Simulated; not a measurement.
The radon ion Rn²⁺; electrons: [Xe] 4f14 5d10 6s2 6p4 (high spin). It is put inside a hard spherical wall of varying radius. Computed with the in-house radial solver: scalar-relativistic Kohn-Sham, PBE, spin-polarised, spherical densities, finite nucleus. Wanted, and plotted below: the outer orbital energies (spin up), on a scale that is linear within ±10 eV and logarithmic beyond.

The levels rise as the wall closes in: 6d↑ goes from −11.1 eV at 20 bohr to 368.2 eV at 1.5 bohr and passes zero between 5 and 3.5 bohr. On compression 6d↑ drops below 7s↑ between 7 and 6 bohr; the level of higher l rises less. The fastest to rise is 7s↑ (by 683.0 eV), the slowest 5d↑ (by 126.2 eV): the wall presses hardest on the most extended orbitals.

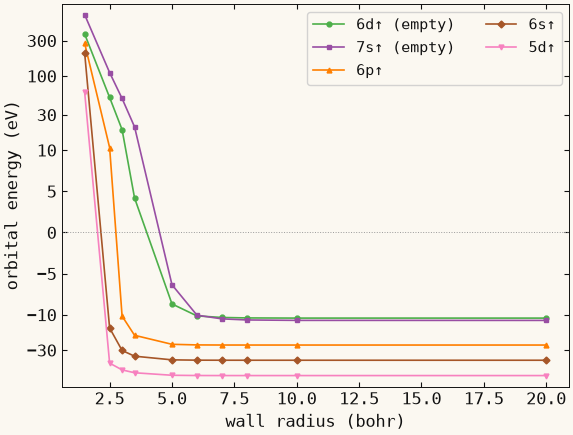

Cost: 10 timed runs behind this took 0.36 to 0.4 s of wall time each (median 0.39 s), on one thread (processor not recorded).
